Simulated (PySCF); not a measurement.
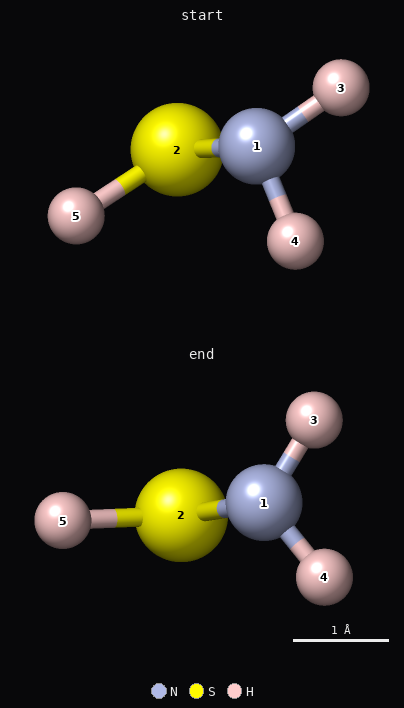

The structure of NH$_{3}$S before (top) and after (bottom) a relaxation, at one scale.

Style: ball-and-stick. Shown at a tilt.

The start comes from MMFF94s. Its atoms were then displaced at random by about 0.03 Å.

All numbers below come from PySCF 2.14.0, density-fitted response routines, PBE0-D3(BJ)/def2-SVP geometry optimisation, gas phase. 

### Describe what moved and what it gained.

The atom that moves furthest after the best rigid fit is H5 (0.39 Å). By element the largest moves are H 0.39 Å, S 0.30 Å, N 0.20 Å. Near-neighbour distances that change, for instance: N1–S2 1.565 → 1.714 Å, N1–H4 1.091 → 1.017 Å, N1–H3 1.081 → 1.017 Å, S2–H5 1.338 → 1.356 Å. Among the angles between lasting bonds that change: H3–N1–H4 102.5° → 109.4°, S2–N1–H3 116.8° → 110.8°, S2–N1–H4 107.7° → 110.8°. Among other motions, groups turn about N1–S2 by about 50°. After 8 geometry steps the energy has fallen by 0.900 eV.

The PBE0-D3(BJ)/def2-SVP geometry optimisation behind this (5 atoms in its input) took 3.6 s (wall time) on one thread of Arm Neoverse V2, with a peak memory of 0.25 GiB. The host was shared, so the time is rough.
